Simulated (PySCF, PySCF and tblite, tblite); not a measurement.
# C6H13+: a path driven as a shift of bonds, and NMR exchange

How fast is a shift of bonds in C6H13+ (`C[C+](C)C(C)C`), and when do the exchanging lines merge?

Computed with tblite 0.8.0 (tight binding) and PySCF 2.14.0 (DFT, with response routines of our own); each step states its level. Atoms count from 0 throughout.

### Step 1. The molecule as given

19 atoms, charge 1, multiplicity 1; geometry from: force field or distance geometry start.

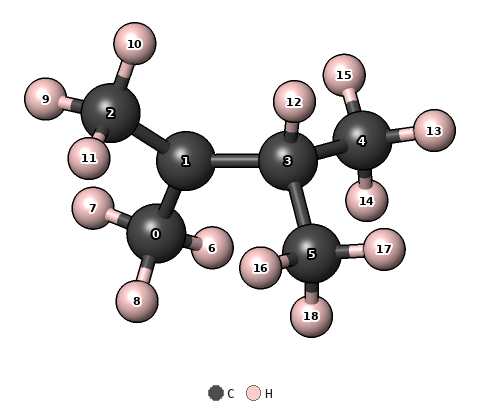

The starting geometry (carbon dark grey, hydrogen pink), atoms numbered.

### Step 2. GFN2-xTB relaxation, start minimum

Job settings and geometry (Å):

```
{"job": {"xc": "GFN2-xTB", "basis": "xTB", "kind": "relax"}, "charge": 1, "multiplicity": 1}
C     -1.188800     0.782100     1.092300
C     -0.791900    -0.037900    -0.093700
C     -1.688900    -0.065800    -1.267900
C      0.654800    -0.438800    -0.291000
C      1.167300    -1.329400     0.865000
C      1.554300     0.771500    -0.476200
H     -0.651100     0.505000     1.993100
H     -2.257200     0.658400     1.308400
H     -1.008700     1.842200     0.896600
H     -2.751400    -0.053300    -0.955600
H     -1.545200    -0.968300    -1.869100
H     -1.519600     0.807500    -1.903500
H      0.712400    -1.047300    -1.188300
H      2.168400    -1.718800     0.617200
H      1.246300    -0.766700     1.801700
H      0.503100    -2.183500     1.033400
H      1.211500     1.397900    -1.301700
H      2.583200     0.454000    -0.699700
H      1.591800     1.400300     0.431600
```

On the command line:

```
$ OMP_NUM_THREADS=1 python ens_run.py task.json out
```

The driver reads the study from task.json and runs its stages one after another.

Output:

```text
step      E/eV     max force
  0    -517.06940    2.275
  1    -517.22684    1.222
  2    -517.28098    0.440
  3    -517.30183    0.346
  4    -517.31284    0.266
  5    -517.32011    0.266
  6    -517.32702    0.221
  7    -517.33134    0.228
  8    -517.33351    0.117
  9    -517.33467    0.097
 10    -517.33564    0.093
 11    -517.33656    0.129
 12    -517.33739    0.103
 13    -517.33804    0.056
 14    -517.33865    0.059
 15    -517.33937    0.092
 16    -517.34020    0.107
 17    -517.34094    0.072
 18    -517.34147    0.048
 19    -517.34188    0.042
 20    -517.34224    0.060
 21    -517.34256    0.049
 22    -517.34285    0.046
 23    -517.34319    0.057
 24    -517.34372    0.077
 25    -517.34446    0.076
 26    -517.34519    0.060
 27    -517.34573    0.064
 28    -517.34613    0.063
 29    -517.34664    0.061
 30    -517.34738    0.074
 31    -517.34829    0.074
 32    -517.34929    0.075
 33    -517.35062    0.089
 34    -517.35263    0.145
 35    -517.35555    0.174
 36    -517.35926    0.169
 37    -517.36329    0.153
 38    -517.36683    0.119
 39    -517.33278    0.849
 40    -517.37038    0.118
 41    -517.37236    0.103
 42    -517.36475    0.582
 43    -517.37835    0.092
 44    -517.38056    0.075
 45    -517.38175    0.235
 46    -517.38381    0.077
 47    -517.38467    0.075
 48    -517.38759    0.101
 49    -517.38852    0.099
 50    -517.39027    0.076
 51    -517.39161    0.065
 52    -517.39242    0.048
 53    -517.39277    0.033
 54    -517.39296    0.041
 55    -517.39315    0.035
 56    -517.39340    0.037
 57    -517.39389    0.041
 58    -517.39421    0.048
 59    -517.39471    0.052
 60    -517.39525    0.062
 61    -517.39596    0.066
 62    -517.39673    0.060
 63    -517.39747    0.058
 64    -517.39811    0.062
 65    -517.39875    0.068
 66    -517.39954    0.069
 67    -517.40041    0.059
 68    -517.40107    0.045
 69    -517.40152    0.052
 70    -517.40201    0.060
 71    -517.40259    0.057
 72    -517.40334    0.053
 73    -517.40406    0.051
 74    -517.40469    0.057
 75    -517.40522    0.055
 76    -517.40576    0.057
 77    -517.40624    0.049
 78    -517.40671    0.041
 79    -517.40705    0.039
 80    -517.40732    0.038
 81    -517.40772    0.037
 82    -517.40811    0.050
 83    -517.40846    0.046
 84    -517.40872    0.037
 85    -517.40894    0.028
 86    -517.40914    0.030
 87    -517.40934    0.043
 88    -517.40958    0.055
 89    -517.40987    0.051
 90    -517.41017    0.043
 91    -517.41042    0.034
 92    -517.41058    0.033
 93    -517.41073    0.025
 94    -517.41089    0.026
 95    -517.41106    0.028
 96    -517.41128    0.041
 97    -517.41156    0.038
 98    -517.41192    0.037
 99    -517.41234    0.041
100    -517.41283    0.052
101    -517.41327    0.084
102    -517.41382    0.061
103    -517.41442    0.058
104    -517.41556    0.092
105    -517.41613    0.078
106    -517.41742    0.082
107    -517.41844    0.073
108    -517.41912    0.062
109    -517.41968    0.058
110    -517.42002    0.097
111    -517.42049    0.046
112    -517.42086    0.038
113    -517.42118    0.037
114    -517.42166    0.040
115    -517.42210    0.047
116    -517.42256    0.052
117    -517.42307    0.058
118    -517.42372    0.073
119    -517.42435    0.082
120    -517.42533    0.063
121    -517.42685    0.095
122    -517.42945    0.131
123    -517.43284    0.159
124    -517.43599    0.261
125    -517.43220    0.341
126    -517.44151    0.175
127    -517.44309    0.115
128    -517.44555    0.120
129    -517.44834    0.113
130    -517.44991    0.095
131    -517.45140    0.142
132    -517.45300    0.060
133    -517.45424    0.085
134    -517.45538    0.115
135    -517.45639    0.092
136    -517.45737    0.079
137    -517.45807    0.063
138    -517.45858    0.062
139    -517.45914    0.063
140    -517.45985    0.071
141    -517.46070    0.067
142    -517.46125    0.040
143    -517.46157    0.033
144    -517.46174    0.031
145    -517.46186    0.022
146    -517.46193    0.018
147    -517.46197    0.016
148    -517.46201    0.017
149    -517.46206    0.019
150    -517.46212    0.019
151    -517.46219    0.022
152    -517.46224    0.020
153    -517.46231    0.020
154    -517.46239    0.022
155    -517.46250    0.024
156    -517.46261    0.027
157    -517.46272    0.029
158    -517.46286    0.029
159    -517.46301    0.031
160    -517.46318    0.035
161    -517.46330    0.032
162    -517.46339    0.023
163    -517.46346    0.018
164    -517.46351    0.013
165    -517.46354    0.011
166    -517.46355    0.008
167    -517.46356    0.006
168    -517.46357    0.005
169    -517.46357    0.005
170    -517.46357    0.004
171    -517.46358    0.002
```

Relaxing gained 0.394 eV and moved the atoms by 0.78 Å on average (rms).

### Step 3. Relaxed scan, to the middle

Job settings and geometry (Å):

```
{"job": {"xc": "GFN2-xTB", "basis": "xTB", "coordinate": [["d", [6, 0], 1], ["d", [6, 1], -1]], "kind": "drive"}, "charge": 1, "multiplicity": 1}
C     -1.304223     0.344650     1.156406
C     -0.732998     0.056116    -0.143496
C     -1.496570     0.364451    -1.339252
C      0.607731    -0.507023    -0.258591
C      1.170015    -1.184646     0.982188
C      1.492641     0.720908    -0.644090
H     -0.587606     0.878307     1.787266
H     -1.454431    -0.599767     1.693291
H     -2.245278     0.886074     1.110132
H     -1.865988     1.393602    -1.317701
H     -2.411611    -0.239901    -1.325464
H     -0.965425     0.168073    -2.267056
H      0.652163    -1.188726    -1.115482
H      2.142040    -1.611181     0.751404
H      1.303953    -0.486054     1.804070
H      0.521013    -1.992780     1.311745
H      1.170800     1.183623    -1.571625
H      2.509674     0.360238    -0.770324
H      1.484296     1.463285     0.149115
```

Output:

```text
point  coordinate     E/eV
  0     -0.869     -517.41951
  1     -0.719     -517.30743
  2     -0.562     -517.14648
  3     -0.396     -516.96052
  4     -0.227     -516.76141
  5     -0.052     -516.56959
```

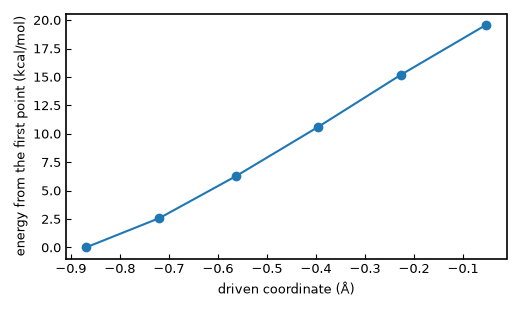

Energy along the scan.

### Step 4. Relaxed scan, from the middle, back

Job settings and geometry (Å):

```
{"job": {"xc": "GFN2-xTB", "basis": "xTB", "coordinate": [["d", [6, 0], 1], ["d", [6, 1], -1]], "kind": "drive"}, "charge": 1, "multiplicity": 1}
C     -1.425007     0.185768     1.197957
C     -0.786032     0.107168    -0.054138
C     -1.532509     0.468673    -1.285350
C      0.588921    -0.469539    -0.222181
C      1.118402    -1.211088     1.001921
C      1.570387     0.646151    -0.625796
H     -0.705626     1.134190     0.767154
H     -0.998111    -0.253822     2.088214
H     -2.464749     0.477896     1.267682
H     -2.291067     1.228528    -1.111586
H     -2.053172    -0.425727    -1.635516
H     -0.874483     0.781436    -2.091857
H      0.528241    -1.170651    -1.061950
H      2.064663    -1.681147     0.749293
H      1.304194    -0.536818     1.835176
H      0.435883    -1.997465     1.313741
H      1.244835     1.185028    -1.510823
H      2.538421     0.206659    -0.845598
H      1.703283     1.354214     0.190013
```

Output:

```text
point  coordinate     E/eV
  0     -0.230     -516.76567
  1     -0.349     -516.90548
  2     -0.469     -517.04638
  3     -0.585     -517.17830
  4     -0.697     -517.29416
  5     -0.801     -517.37468
  6     -0.911     -517.43727
  7     -1.010     -517.46139
```

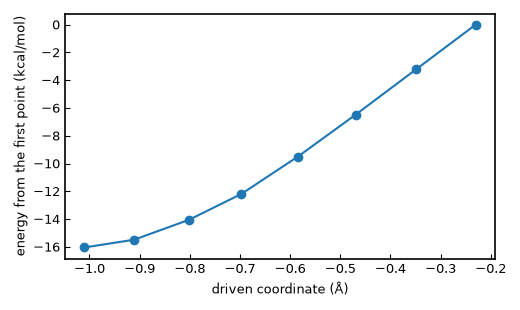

Energy along the scan.

### Step 5. Relaxed scan, from the middle, on

job is that of step 4.

Output:

```text
point  coordinate     E/eV
  0      0.030     -516.48589
  1      0.166     -516.35173
  2      0.304     -516.23069
  3      0.444     -516.12068
  4      0.587     -516.03442
  5      0.728     -515.97395
  6      0.880     -515.96976
  7      1.028     -516.67668
```

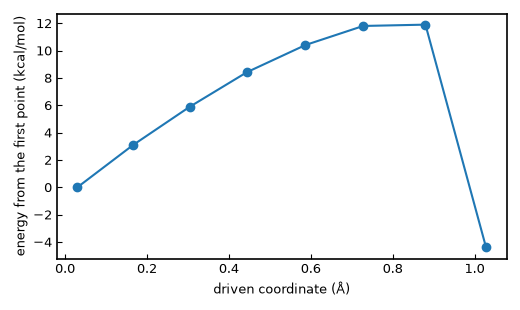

Energy along the scan.

### Step 6. Nudged elastic band, leg 1

Job settings and geometry (Å):

```
{"job": {"xc": "GFN2-xTB", "basis": "xTB", "kind": "neb"}, "charge": 1, "multiplicity": 1}
C     -1.301642     0.358169     1.155453
C     -0.736341     0.055656    -0.143977
C     -1.506136     0.349810    -1.339204
C      0.604622    -0.506623    -0.259039
C      1.169314    -1.178425     0.983761
C      1.485465     0.723012    -0.649205
H     -0.582921     0.899226     1.777375
H     -1.449467    -0.580467     1.703027
H     -2.243071     0.898735     1.107444
H     -1.875375     1.379210    -1.328346
H     -2.421084    -0.254295    -1.312662
H     -0.980087     0.142048    -2.267423
H      0.650030    -1.191461    -1.113229
H      2.143262    -1.601164     0.754293
H      1.299335    -0.477704     1.804369
H      0.523484    -1.988790     1.314049
H      1.162973     1.180270    -1.579271
H      2.503869     0.365170    -0.772933
H      1.474166     1.468955     0.140645
```

Output:

```text
image   E - E0 / eV
  0       0.0000
  1       0.1015
  2       1.4919
  3       0.8665
  4       0.6647
  5       0.6306
  6       0.5665
```

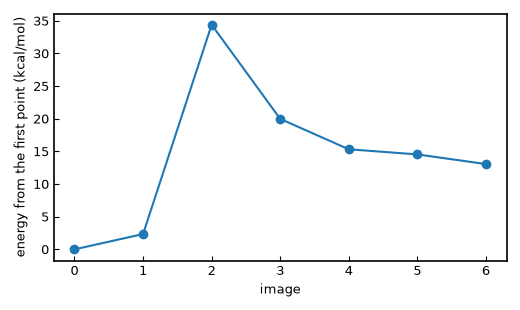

Energy along the band.

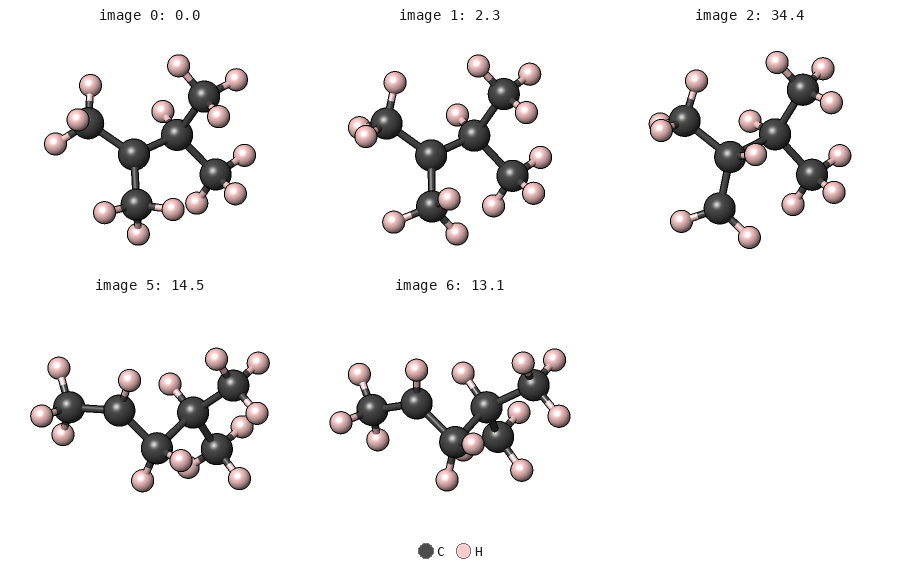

Images along the band, with energies in kcal/mol.

### Step 7. Saddle search, leg 1

Job settings and geometry (Å):

```
{"job": {"xc": "GFN2-xTB", "basis": "xTB", "kind": "saddle"}, "charge": 1, "multiplicity": 1}
C     -1.577673    -0.176236     1.130282
C     -0.841756     0.413906     0.108548
C     -1.555872     0.650951    -1.204560
C      0.613803    -0.393824    -0.126781
C      1.146051    -1.069320     1.112571
C      1.626210     0.546575    -0.726627
H     -0.357793     1.319944     0.501393
H     -1.180899    -0.281565     2.129364
H     -2.565884    -0.582552     0.957366
H     -2.340216     1.394054    -1.068556
H     -2.025379    -0.258621    -1.570844
H     -0.883124     1.020252    -1.972213
H      0.289472    -1.138350    -0.857684
H      2.097531    -1.533691     0.850691
H      1.356897    -0.366327     1.915399
H      0.484252    -1.849193     1.480193
H      1.224204     1.143116    -1.540654
H      2.439193    -0.048903    -1.142295
H      2.050983     1.209784     0.024407
```

Output:

```text
step      E/eV     max force
  0    -515.97165   0.0316
  1    -515.97185   0.1258
  2    -515.97314   0.0213
  3    -515.97246   0.0318
  4    -515.97155   0.0574
  5    -515.97190   0.0127
  6    -515.97027   0.0622
  7    -515.97156   0.0230
  8    -515.97108   0.0129
  9    -515.97022   0.0331
 10    -515.97075   0.0136
 11    -515.97051   0.0115
 12    -515.97007   0.0168
 13    -515.96963   0.0200
 14    -515.96924   0.0253
 15    -515.96887   0.0285
 16    -515.96872   0.0133
 17    -515.96859   0.0282
 18    -515.96863   0.0033
lowest wavenumbers (cm-1): -168.9 78.5 142.4 229.4 238.3 302.6
```

Point group C1; 1 imaginary mode, 169i cm⁻¹, carried by H8, C1, C0. It was not shown to link both ends.

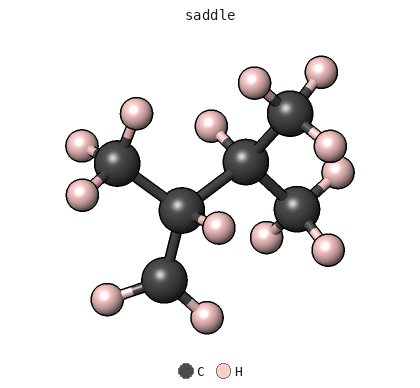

The saddle point.

### Step 8. Saddle search, leg 1

Job settings and geometry (Å):

```
{"job": {"xc": "GFN2-xTB", "basis": "xTB", "kind": "saddle"}, "charge": 1, "multiplicity": 1}
C     -1.600839    -0.136333     1.143267
C     -0.833783     0.371608     0.098335
C     -1.543663     0.620932    -1.215076
C      0.616426    -0.394356    -0.132290
C      1.139441    -1.063132     1.115187
C      1.639294     0.540509    -0.732437
H     -0.358092     1.279458     0.513779
H     -1.199882    -0.263139     2.138844
H     -2.631582    -0.436393     0.998662
H     -2.318464     1.374578    -1.087547
H     -2.022789    -0.286082    -1.577152
H     -0.859977     0.971603    -1.982042
H      0.311109    -1.144849    -0.867763
H      2.086408    -1.541829     0.866262
H      1.349861    -0.350289     1.909487
H      0.462814    -1.828899     1.486559
H      1.242381     1.139667    -1.546697
H      2.452307    -0.054786    -1.145741
H      2.069028     1.201731     0.016363
```

Output:

```text
step      E/eV     max force
  0    -515.96976   0.0647
  1    -515.96903   0.1148
  2    -515.97082   0.0476
  3    -515.97014   0.0302
  4    -515.96860   0.1220
  5    -515.96948   0.0492
  6    -515.96921   0.0229
  7    -515.96869   0.0420
  8    -515.96850   0.0554
  9    -515.96861   0.0042
lowest wavenumbers (cm-1): -167.6 78.9 141.3 230.0 238.6 302.9
```

Point group C1; 1 imaginary mode, 168i cm⁻¹, carried by H8, C1, C0. It was not shown to link both ends.

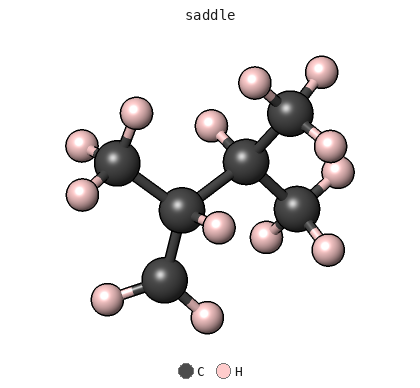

The saddle point.

### Step 9. DFT refinement, start: PBE0-D3(BJ)/def2-SVP

Job settings and geometry (Å):

```
{"job": {"xc": "PBE0", "basis": "def2-SVP", "kind": "refine"}, "charge": 1, "multiplicity": 1}
C     -1.304223     0.344650     1.156406
C     -0.732998     0.056116    -0.143496
C     -1.496570     0.364451    -1.339252
C      0.607731    -0.507023    -0.258591
C      1.170015    -1.184646     0.982188
C      1.492641     0.720908    -0.644090
H     -0.587606     0.878307     1.787266
H     -1.454431    -0.599767     1.693291
H     -2.245278     0.886074     1.110132
H     -1.865988     1.393602    -1.317701
H     -2.411611    -0.239901    -1.325464
H     -0.965425     0.168073    -2.267056
H      0.652163    -1.188726    -1.115482
H      2.142040    -1.611181     0.751404
H      1.303953    -0.486054     1.804070
H      0.521013    -1.992780     1.311745
H      1.170800     1.183623    -1.571625
H      2.509674     0.360238    -0.770324
H      1.484296     1.463285     0.149115
```

Output:

```text
step      E/eV     max force
  0     -6414.47673   0.6498
  1     -6414.52941   0.1171
  2     -6414.53271   0.1340
  3     -6414.53201   0.1215
  4     -6414.53293   0.1170
  5     -6414.53334   0.1033
  6     -6414.53383   0.0238
  7     -6414.53391   0.0257
  8     -6414.53406   0.0206
  9     -6414.53416   0.0080
```

Wall time 2.2 min (1 thread of Arm Neoverse V1, shared host); peak memory 0.67 GiB.

Relaxing gained 0.057 eV and moved the atoms by 0.11 Å on average (rms).

DFT refinement, saddle of leg 1: PBE0-D3(BJ)/def2-SVP:

Job settings and geometry (Å):

```
{"job": {"xc": "PBE0", "basis": "def2-SVP", "kind": "refine"}, "charge": 1, "multiplicity": 1}
C     -1.591997    -0.136384     1.159065
C     -0.822374     0.315715     0.084332
C     -1.554943     0.615373    -1.206732
C      0.615464    -0.388980    -0.145888
C      1.144202    -1.073435     1.095416
C      1.642215     0.559305    -0.733406
H     -0.391697     1.238806     0.530097
H     -1.154948    -0.368174     2.119792
H     -2.661476    -0.280678     1.068953
H     -2.390707     1.288879    -1.030934
H     -1.955483    -0.298016    -1.641466
H     -0.899471     1.073890    -1.940720
H      0.350258    -1.140678    -0.897580
H      2.106805    -1.521583     0.854943
H      1.319543    -0.375167     1.911018
H      0.481284    -1.865225     1.436471
H      1.252910     1.128799    -1.572376
H      2.484309    -0.020607    -1.106690
H      2.026105     1.248158     0.015706
```

Output:

```text
step      E/eV     max force
  0     -6412.90422   0.9884
  1     -6412.96900   0.2379
  2     -6412.98084   0.1825
  3     -6412.97838   0.1149
  4     -6412.97834   0.2875
  5     -6412.98065   0.0462
  6     -6412.98113   0.1328
  7     -6412.98127   0.0297
  8     -6412.98179   0.0263
  9     -6412.98239   0.0479
 10     -6412.98274   0.0729
 11     -6412.98302   0.1181
 12     -6412.98355   0.1055
 13     -6412.98439   0.1292
 14     -6412.98409   0.1748
 15     -6412.98476   0.1157
 16     -6412.98412   0.1857
 17     -6412.98246   0.3150
 18     -6412.98607   0.0364
 19     -6412.98610   0.0135
```

Wall time 4.6 min (1 thread of Arm Neoverse V1, shared host); peak memory 0.61 GiB.

The energy fell by 0.082 eV, and the atoms moved 0.28 Å (root mean square).

### Step 10. DFT refinement, end: PBE0-D3(BJ)/def2-SVP

Job settings and geometry (Å):

```
{"job": {"xc": "PBE0", "basis": "def2-SVP", "kind": "refine"}, "charge": 1, "multiplicity": 1}
C     -0.460609     0.759008     0.779904
C     -0.953660     0.863588    -0.563658
C     -2.087622     0.098679    -1.074269
C      0.640448    -0.129733     0.084260
C      0.565037    -1.558469     0.603717
C      2.005237     0.532382     0.227666
H     -0.579295     1.672090    -1.183758
H     -0.041225     1.649386     1.233665
H     -1.072188     0.198133     1.478433
H     -2.955237     0.761852    -0.966156
H     -2.298260    -0.798249    -0.495827
H     -2.012934    -0.134543    -2.134986
H      0.453334    -0.192720    -1.016901
H      1.310721    -2.171913     0.103540
H      0.764011    -1.574058     1.672498
H     -0.408669    -2.008352     0.427982
H      2.017896     1.532847    -0.196895
H      2.760825    -0.059416    -0.283629
H      2.272587     0.600821     1.279539
```

Output:

```text
step      E/eV     max force
  0     -6413.96207   0.9884
  1     -6414.03351   0.1951
  2     -6414.04463   0.4511
  3     -6414.06323   1.0250
  4     -6414.06579   1.7469
  5     -6414.10632   1.1191
  6     -6414.14104   0.6518
  7     -6414.18087   0.6868
  8     -6414.21069   0.6968
  9     -6414.24487   0.4717
 10     -6414.29996   0.7014
 11     -6414.34342   1.2045
 12     -6414.38137   0.6640
 13     -6414.33718   2.0005
 14     -6414.40285   0.4168
 15     -6414.41653   0.2351
 16     -6414.41902   0.3420
 17     -6414.42477   0.4480
 18     -6414.42142   0.5906
 19     -6414.43371   0.2292
 20     -6414.43743   0.1226
 21     -6414.43965   0.1432
 22     -6414.44319   0.1155
 23     -6414.44601   0.1168
 24     -6414.44709   0.0530
```

It took 5.8 min on 1 thread of Arm Neoverse V1, shared host; peak memory 0.61 GiB.

Diagnosis: The run ended before it met its thresholds. Numbers from the part that failed are no properties of the molecule.

[end of part 1 of 2]
